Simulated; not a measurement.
**Molecular dynamics of WClF6 (part 1 of 4)**

System: WClF6, multiplicity 2.
Method: UKS PBE/def2-SVP.

It belongs to a series of runs on one base structure; here: dynamics from the highest image of the converged band. Figures and captions count atoms from 1; the log counts them from 0 in places.

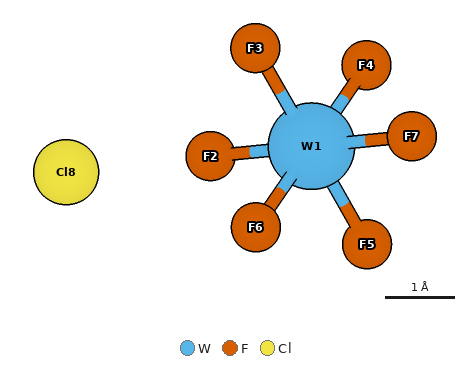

Fig. 1: The input geometry (ball-and-stick view, seen at a tilt; atoms are numbered from 1 in the order of the input). Sticks mark near contacts. Bond lengths as drawn: F–W 1.86 to 1.87 Å.

### Input file
```yaml
crystal:
  periodic: [false, false, false]
  atoms:
    - { symbol: W, position_ang: [0.007205, -0.007203, -0.070403] }
    - { symbol: F, position_ang: [0.034395, -0.034383, 1.797137] }
    - { symbol: F, position_ang: [1.867834, -0.005755, -0.090675] }
    - { symbol: F, position_ang: [0.006745, 1.853251, -0.038331] }
    - { symbol: F, position_ang: [-1.853248, -0.006743, -0.038322] }
    - { symbol: F, position_ang: [0.005757, -1.867831, -0.090665] }
    - { symbol: F, position_ang: [-0.018321, 0.018314, -1.929323] }
    - { symbol: Cl, position_ang: [-0.050368, 0.05035, 4.610582] }
magnetization:
  spin_polarized: true
  initial_magnetization: 1
basis:
  gaussian: { orbitals: def2-SVP }
hamiltonian:
  xc: pbe
md:
  timestep: 0.5
  n_steps: 147
  ensemble: nve
  temperature: 300.0
  initial_velocities: maxwell_boltzmann
  seed: 8158
```

Hardware: 4 threads of Arm Neoverse V1, 24 GiB of memory available, shared host.

Command:
```bash
dft run input.yaml --threads 4 --pin off --max-ram 5120MiB --backend cpu --events-out ev --progress --plain --runs-dir out
```

### Output
```
Engine: dft, aarch64-unknown-linux-gnu
Functional definition: PBE
  parameter kappa = 0.804
  parameter beta = 0.06672455060314922
  exchange = pbe_x(kappa = kappa, mu = beta*pi^2/3)
  correlation = pbe_c(beta = beta)
1390 factors; their error is unknown
mean field evaluation 1: about -30606.9559 eV, gradient 6.2e1 eV
mean field evaluation 2: about -30421.0202 eV, gradient 2.2e2 eV
mean field evaluation 4: about -30616.8448 eV, gradient 3.1e1 eV
mean field evaluation 8: about -30620.3674 eV, gradient 7.2e-1 eV
mean field evaluation 16: about -30620.2890 eV, gradient 9.2e-2 eV
mean field evaluation 32: about -30620.2890 eV, gradient 1.0e-4 eV
mean field evaluation 64: about -30620.2509 eV, gradient 1.2e-1 eV
mean field -30620.28900166 eV, -1125.2748656337 hartree, gradient 4.6e-6 eV, S^2 0.751581; 6 other end points of the search recorded, 0 dependent functions left out
the calculation of the forces begins
reference -30620.28907307 eV, -1125.2748682580 hartree; 43, 42 occupied and 91, 92 virtual orbitals, 1390 factors
md step     0: t =     0.00 fs  T =   300.0 K  F+E_penalty+E_count = -30620.28900166 eV  E_kin = 0.232668 eV  conserved = -30620.05633366 eV  (201 SCF iters)
these checks for a lower state are left out or cut short: starts, cluster_reference, orbital_swaps, neighbouring_geometries, increment
1390 factors; their error is unknown
mean field evaluation 96: about -30620.2888 eV, gradient 1.5e-5 eV
mean field -30620.28880909 eV, -1125.2748585568 hartree, gradient 2.2e-6 eV, S^2 0.751581; 0 other end points of the search recorded, 0 dependent functions left out
the calculation of the forces begins
reference -30620.28888050 eV, -1125.2748611812 hartree; 43, 42 occupied and 91, 92 virtual orbitals, 1390 factors
md step     1: t =     0.50 fs  T =   299.8 K  F+E_penalty+E_count = -30620.28880909 eV  E_kin = 0.232476 eV  conserved = -30620.05633355 eV  (72 SCF iters)
[... from here on the SCF iterations and repeated set-up lines of each step are left out, up to the last step ...]
md step     2: t =     1.00 fs  T =   299.0 K  F+E_penalty+E_count = -30620.28822073 eV  E_kin = 0.231887 eV  conserved = -30620.05633326 eV  (72 SCF iters)
md step     3: t =     1.50 fs  T =   297.7 K  F+E_penalty+E_count = -30620.28724120 eV  E_kin = 0.230908 eV  conserved = -30620.05633279 eV  (72 SCF iters)
md step     4: t =     2.00 fs  T =   296.0 K  F+E_penalty+E_count = -30620.28587786 eV  E_kin = 0.229546 eV  conserved = -30620.05633217 eV  (74 SCF iters)
md step     5: t =     2.50 fs  T =   293.7 K  F+E_penalty+E_count = -30620.28414074 eV  E_kin = 0.227809 eV  conserved = -30620.05633138 eV  (74 SCF iters)
md step     6: t =     3.00 fs  T =   291.0 K  F+E_penalty+E_count = -30620.28204239 eV  E_kin = 0.225712 eV  conserved = -30620.05633045 eV  (72 SCF iters)
md step     7: t =     3.50 fs  T =   287.9 K  F+E_penalty+E_count = -30620.27959772 eV  E_kin = 0.223268 eV  conserved = -30620.05632938 eV  (72 SCF iters)
md step     8: t =     4.00 fs  T =   284.3 K  F+E_penalty+E_count = -30620.27682378 eV  E_kin = 0.220496 eV  conserved = -30620.05632819 eV  (73 SCF iters)
md step     9: t =     4.50 fs  T =   280.3 K  F+E_penalty+E_count = -30620.27373956 eV  E_kin = 0.217413 eV  conserved = -30620.05632690 eV  (72 SCF iters)
md step    10: t =     5.00 fs  T =   276.0 K  F+E_penalty+E_count = -30620.27036583 eV  E_kin = 0.214040 eV  conserved = -30620.05632561 eV  (72 SCF iters)
md step    11: t =     5.50 fs  T =   271.3 K  F+E_penalty+E_count = -30620.26672451 eV  E_kin = 0.210400 eV  conserved = -30620.05632416 eV  (72 SCF iters)
md step    12: t =     6.00 fs  T =   266.3 K  F+E_penalty+E_count = -30620.26283894 eV  E_kin = 0.206516 eV  conserved = -30620.05632266 eV  (72 SCF iters)
md step    13: t =     6.50 fs  T =   261.0 K  F+E_penalty+E_count = -30620.25873323 eV  E_kin = 0.202412 eV  conserved = -30620.05632111 eV  (72 SCF iters)
md step    14: t =     7.00 fs  T =   255.4 K  F+E_penalty+E_count = -30620.25443207 eV  E_kin = 0.198113 eV  conserved = -30620.05631956 eV  (72 SCF iters)
md step    15: t =     7.50 fs  T =   249.7 K  F+E_penalty+E_count = -30620.24996043 eV  E_kin = 0.193642 eV  conserved = -30620.05631800 eV  (72 SCF iters)
md step    16: t =     8.00 fs  T =   243.7 K  F+E_penalty+E_count = -30620.24534326 eV  E_kin = 0.189027 eV  conserved = -30620.05631646 eV  (72 SCF iters)
md step    17: t =     8.50 fs  T =   237.6 K  F+E_penalty+E_count = -30620.24060525 eV  E_kin = 0.184290 eV  conserved = -30620.05631495 eV  (72 SCF iters)
md step    18: t =     9.00 fs  T =   231.4 K  F+E_penalty+E_count = -30620.23577053 eV  E_kin = 0.179457 eV  conserved = -30620.05631350 eV  (74 SCF iters)
md step    19: t =     9.50 fs  T =   225.1 K  F+E_penalty+E_count = -30620.23086243 eV  E_kin = 0.174550 eV  conserved = -30620.05631211 eV  (74 SCF iters)
md step    20: t =    10.00 fs  T =   218.7 K  F+E_penalty+E_count = -30620.22590325 eV  E_kin = 0.169592 eV  conserved = -30620.05631080 eV  (74 SCF iters)
md step    21: t =    10.50 fs  T =   212.2 K  F+E_penalty+E_count = -30620.22091406 eV  E_kin = 0.164604 eV  conserved = -30620.05630957 eV  (73 SCF iters)
md step    22: t =    11.00 fs  T =   205.8 K  F+E_penalty+E_count = -30620.21591454 eV  E_kin = 0.159606 eV  conserved = -30620.05630844 eV  (74 SCF iters)
md step    23: t =    11.50 fs  T =   199.4 K  F+E_penalty+E_count = -30620.21092280 eV  E_kin = 0.154615 eV  conserved = -30620.05630742 eV  (74 SCF iters)
md step    24: t =    12.00 fs  T =   193.0 K  F+E_penalty+E_count = -30620.20595529 eV  E_kin = 0.149649 eV  conserved = -30620.05630651 eV  (74 SCF iters)
md step    25: t =    12.50 fs  T =   186.6 K  F+E_penalty+E_count = -30620.20102671 eV  E_kin = 0.144721 eV  conserved = -30620.05630571 eV  (74 SCF iters)
md step    26: t =    13.00 fs  T =   180.3 K  F+E_penalty+E_count = -30620.19614996 eV  E_kin = 0.139845 eV  conserved = -30620.05630502 eV  (73 SCF iters)
md step    27: t =    13.50 fs  T =   174.1 K  F+E_penalty+E_count = -30620.19133613 eV  E_kin = 0.135032 eV  conserved = -30620.05630444 eV  (74 SCF iters)
md step    28: t =    14.00 fs  T =   168.0 K  F+E_penalty+E_count = -30620.18659449 eV  E_kin = 0.130291 eV  conserved = -30620.05630398 eV  (73 SCF iters)
md step    29: t =    14.50 fs  T =   162.0 K  F+E_penalty+E_count = -30620.18193277 eV  E_kin = 0.125629 eV  conserved = -30620.05630376 eV  (73 SCF iters)
md step    30: t =    15.00 fs  T =   156.1 K  F+E_penalty+E_count = -30620.17735655 eV  E_kin = 0.121053 eV  conserved = -30620.05630349 eV  (73 SCF iters)
md step    31: t =    15.50 fs  T =   150.3 K  F+E_penalty+E_count = -30620.17287033 eV  E_kin = 0.116567 eV  conserved = -30620.05630331 eV  (73 SCF iters)
md step    32: t =    16.00 fs  T =   144.6 K  F+E_penalty+E_count = -30620.16847704 eV  E_kin = 0.112174 eV  conserved = -30620.05630321 eV  (72 SCF iters)
md step    33: t =    16.50 fs  T =   139.1 K  F+E_penalty+E_count = -30620.16417838 eV  E_kin = 0.107875 eV  conserved = -30620.05630318 eV  (72 SCF iters)
md step    34: t =    17.00 fs  T =   133.7 K  F+E_penalty+E_count = -30620.15997498 eV  E_kin = 0.103672 eV  conserved = -30620.05630320 eV  (72 SCF iters)
md step    35: t =    17.50 fs  T =   128.4 K  F+E_penalty+E_count = -30620.15586658 eV  E_kin = 0.099563 eV  conserved = -30620.05630325 eV  (72 SCF iters)
md step    36: t =    18.00 fs  T =   123.2 K  F+E_penalty+E_count = -30620.15185232 eV  E_kin = 0.095549 eV  conserved = -30620.05630334 eV  (72 SCF iters)
md step    37: t =    18.50 fs  T =   118.1 K  F+E_penalty+E_count = -30620.14793086 eV  E_kin = 0.091627 eV  conserved = -30620.05630344 eV  (72 SCF iters)
md step    38: t =    19.00 fs  T =   113.2 K  F+E_penalty+E_count = -30620.14410065 eV  E_kin = 0.087797 eV  conserved = -30620.05630355 eV  (73 SCF iters)
md step    39: t =    19.50 fs  T =   108.4 K  F+E_penalty+E_count = -30620.14036014 eV  E_kin = 0.084057 eV  conserved = -30620.05630364 eV  (73 SCF iters)
md step    40: t =    20.00 fs  T =   103.7 K  F+E_penalty+E_count = -30620.13670800 eV  E_kin = 0.080404 eV  conserved = -30620.05630370 eV  (73 SCF iters)
md step    41: t =    20.50 fs  T =    99.1 K  F+E_penalty+E_count = -30620.13314334 eV  E_kin = 0.076840 eV  conserved = -30620.05630372 eV  (72 SCF iters)
md step    42: t =    21.00 fs  T =    94.6 K  F+E_penalty+E_count = -30620.12966578 eV  E_kin = 0.073362 eV  conserved = -30620.05630361 eV  (72 SCF iters)
md step    43: t =    21.50 fs  T =    90.2 K  F+E_penalty+E_count = -30620.12627602 eV  E_kin = 0.069972 eV  conserved = -30620.05630352 eV  (72 SCF iters)
md step    44: t =    22.00 fs  T =    86.0 K  F+E_penalty+E_count = -30620.12297543 eV  E_kin = 0.066672 eV  conserved = -30620.05630337 eV  (65 SCF iters)
md step    45: t =    22.50 fs  T =    81.8 K  F+E_penalty+E_count = -30620.11976658 eV  E_kin = 0.063463 eV  conserved = -30620.05630314 eV  (67 SCF iters)
md step    46: t =    23.00 fs  T =    77.8 K  F+E_penalty+E_count = -30620.11665321 eV  E_kin = 0.060350 eV  conserved = -30620.05630283 eV  (63 SCF iters)
md step    47: t =    23.50 fs  T =    73.9 K  F+E_penalty+E_count = -30620.11364037 eV  E_kin = 0.057338 eV  conserved = -30620.05630244 eV  (107 SCF iters)
md step    48: t =    24.00 fs  T =    70.2 K  F+E_penalty+E_count = -30620.11073442 eV  E_kin = 0.054432 eV  conserved = -30620.05630196 eV  (69 SCF iters)
md step    49: t =    24.50 fs  T =    66.6 K  F+E_penalty+E_count = -30620.10794305 eV  E_kin = 0.051642 eV  conserved = -30620.05630140 eV  (73 SCF iters)
md step    50: t =    25.00 fs  T =    63.1 K  F+E_penalty+E_count = -30620.10527532 eV  E_kin = 0.048975 eV  conserved = -30620.05630076 eV  (73 SCF iters)
md step    51: t =    25.50 fs  T =    59.9 K  F+E_penalty+E_count = -30620.10274170 eV  E_kin = 0.046442 eV  conserved = -30620.05630018 eV  (113 SCF iters)
md step    52: t =    26.00 fs  T =    56.8 K  F+E_penalty+E_count = -30620.10035345 eV  E_kin = 0.044054 eV  conserved = -30620.05629940 eV  (183 SCF iters)
md step    53: t =    26.50 fs  T =    53.9 K  F+E_penalty+E_count = -30620.09812336 eV  E_kin = 0.041825 eV  conserved = -30620.05629855 eV  (113 SCF iters)
md step    54: t =    27.00 fs  T =    51.3 K  F+E_penalty+E_count = -30620.09606504 eV  E_kin = 0.039767 eV  conserved = -30620.05629765 eV  (107 SCF iters)
md step    55: t =    27.50 fs  T =    48.9 K  F+E_penalty+E_count = -30620.09419289 eV  E_kin = 0.037896 eV  conserved = -30620.05629673 eV  (107 SCF iters)
md step    56: t =    28.00 fs  T =    46.7 K  F+E_penalty+E_count = -30620.09252188 eV  E_kin = 0.036226 eV  conserved = -30620.05629577 eV  (106 SCF iters)
md step    57: t =    28.50 fs  T =    44.8 K  F+E_penalty+E_count = -30620.09106742 eV  E_kin = 0.034773 eV  conserved = -30620.05629481 eV  (112 SCF iters)
md step    58: t =    29.00 fs  T =    43.3 K  F+E_penalty+E_count = -30620.08984501 eV  E_kin = 0.033551 eV  conserved = -30620.05629385 eV  (112 SCF iters)
md step    59: t =    29.50 fs  T =    42.0 K  F+E_penalty+E_count = -30620.08887007 eV  E_kin = 0.032577 eV  conserved = -30620.05629291 eV  (114 SCF iters)
md step    60: t =    30.00 fs  T =    41.1 K  F+E_penalty+E_count = -30620.08815763 eV  E_kin = 0.031866 eV  conserved = -30620.05629201 eV  (113 SCF iters)
md step    61: t =    30.50 fs  T =    40.5 K  F+E_penalty+E_count = -30620.08772208 eV  E_kin = 0.031431 eV  conserved = -30620.05629117 eV  (112 SCF iters)
md step    62: t =    31.00 fs  T =    40.3 K  F+E_penalty+E_count = -30620.08757686 eV  E_kin = 0.031286 eV  conserved = -30620.05629041 eV  (112 SCF iters)
md step    63: t =    31.50 fs  T =    40.5 K  F+E_penalty+E_count = -30620.08773426 eV  E_kin = 0.031445 eV  conserved = -30620.05628973 eV  (73 SCF iters)
md step    64: t =    32.00 fs  T =    41.2 K  F+E_penalty+E_count = -30620.08820508 eV  E_kin = 0.031916 eV  conserved = -30620.05628916 eV  (67 SCF iters)
md step    65: t =    32.50 fs  T =    42.2 K  F+E_penalty+E_count = -30620.08899842 eV  E_kin = 0.032710 eV  conserved = -30620.05628872 eV  (67 SCF iters)
md step    66: t =    33.00 fs  T =    43.6 K  F+E_penalty+E_count = -30620.09012144 eV  E_kin = 0.033833 eV  conserved = -30620.05628841 eV  (73 SCF iters)
md step    67: t =    33.50 fs  T =    45.5 K  F+E_penalty+E_count = -30620.09157925 eV  E_kin = 0.035291 eV  conserved = -30620.05628832 eV  (73 SCF iters)
md step    68: t =    34.00 fs  T =    47.8 K  F+E_penalty+E_count = -30620.09337438 eV  E_kin = 0.037086 eV  conserved = -30620.05628831 eV  (73 SCF iters)
md step    69: t =    34.50 fs  T =    50.6 K  F+E_penalty+E_count = -30620.09550711 eV  E_kin = 0.039219 eV  conserved = -30620.05628846 eV  (73 SCF iters)
md step    70: t =    35.00 fs  T =    53.7 K  F+E_penalty+E_count = -30620.09797508 eV  E_kin = 0.041686 eV  conserved = -30620.05628877 eV  (97 SCF iters)
md step    71: t =    35.50 fs  T =    57.4 K  F+E_penalty+E_count = -30620.10077324 eV  E_kin = 0.044484 eV  conserved = -30620.05628925 eV  (95 SCF iters)
md step    72: t =    36.00 fs  T =    61.4 K  F+E_penalty+E_count = -30620.10389385 eV  E_kin = 0.047604 eV  conserved = -30620.05628990 eV  (93 SCF iters)
md step    73: t =    36.50 fs  T =    65.8 K  F+E_penalty+E_count = -30620.10732647 eV  E_kin = 0.051036 eV  conserved = -30620.05629072 eV  (73 SCF iters)
md step    74: t =    37.00 fs  T =    70.6 K  F+E_penalty+E_count = -30620.11105798 eV  E_kin = 0.054766 eV  conserved = -30620.05629170 eV  (73 SCF iters)
md step    75: t =    37.50 fs  T =    75.8 K  F+E_penalty+E_count = -30620.11507271 eV  E_kin = 0.058780 eV  conserved = -30620.05629284 eV  (72 SCF iters)
md step    76: t =    38.00 fs  T =    81.3 K  F+E_penalty+E_count = -30620.11935256 eV  E_kin = 0.063058 eV  conserved = -30620.05629411 eV  (72 SCF iters)
md step    77: t =    38.50 fs  T =    87.1 K  F+E_penalty+E_count = -30620.12387711 eV  E_kin = 0.067582 eV  conserved = -30620.05629552 eV  (98 SCF iters)
md step    78: t =    39.00 fs  T =    93.3 K  F+E_penalty+E_count = -30620.12862381 eV  E_kin = 0.072327 eV  conserved = -30620.05629696 eV  (66 SCF iters)
md step    79: t =    39.50 fs  T =    99.6 K  F+E_penalty+E_count = -30620.13356849 eV  E_kin = 0.077270 eV  conserved = -30620.05629858 eV  (66 SCF iters)
md step    80: t =    40.00 fs  T =   106.2 K  F+E_penalty+E_count = -30620.13868511 eV  E_kin = 0.082385 eV  conserved = -30620.05630028 eV  (107 SCF iters)
md step    81: t =    40.50 fs  T =   113.0 K  F+E_penalty+E_count = -30620.14394644 eV  E_kin = 0.087644 eV  conserved = -30620.05630205 eV  (93 SCF iters)
md step    82: t =    41.00 fs  T =   119.9 K  F+E_penalty+E_count = -30620.14932418 eV  E_kin = 0.093020 eV  conserved = -30620.05630386 eV  (93 SCF iters)
md step    83: t =    41.50 fs  T =   127.0 K  F+E_penalty+E_count = -30620.15478934 eV  E_kin = 0.098484 eV  conserved = -30620.05630569 eV  (96 SCF iters)
md step    84: t =    42.00 fs  T =   134.1 K  F+E_penalty+E_count = -30620.16031252 eV  E_kin = 0.104005 eV  conserved = -30620.05630753 eV  (95 SCF iters)
md step    85: t =    42.50 fs  T =   141.3 K  F+E_penalty+E_count = -30620.16586427 eV  E_kin = 0.109555 eV  conserved = -30620.05630936 eV  (92 SCF iters)
md step    86: t =    43.00 fs  T =   148.4 K  F+E_penalty+E_count = -30620.17141531 eV  E_kin = 0.115104 eV  conserved = -30620.05631115 eV  (97 SCF iters)
md step    87: t =    43.50 fs  T =   155.5 K  F+E_penalty+E_count = -30620.17693697 eV  E_kin = 0.120624 eV  conserved = -30620.05631289 eV  (96 SCF iters)
md step    88: t =    44.00 fs  T =   162.6 K  F+E_penalty+E_count = -30620.18240137 eV  E_kin = 0.126087 eV  conserved = -30620.05631456 eV  (96 SCF iters)
md step    89: t =    44.50 fs  T =   169.5 K  F+E_penalty+E_count = -30620.18778162 eV  E_kin = 0.131466 eV  conserved = -30620.05631600 eV  (96 SCF iters)
md step    90: t =    45.00 fs  T =   176.3 K  F+E_penalty+E_count = -30620.19305258 eV  E_kin = 0.136735 eV  conserved = -30620.05631748 eV  (107 SCF iters)
md step    91: t =    45.50 fs  T =   182.9 K  F+E_penalty+E_count = -30620.19819018 eV  E_kin = 0.141871 eV  conserved = -30620.05631871 eV  (96 SCF iters)
md step    92: t =    46.00 fs  T =   189.4 K  F+E_penalty+E_count = -30620.20317266 eV  E_kin = 0.146853 eV  conserved = -30620.05631995 eV  (210 SCF iters)
```

The PBE/def2-SVP dynamics run behind this (8 atoms in its input) took 26 min (wall time) on 4 threads of Arm Neoverse V1. The machine was shared, so the time is rough. The program was a development build.
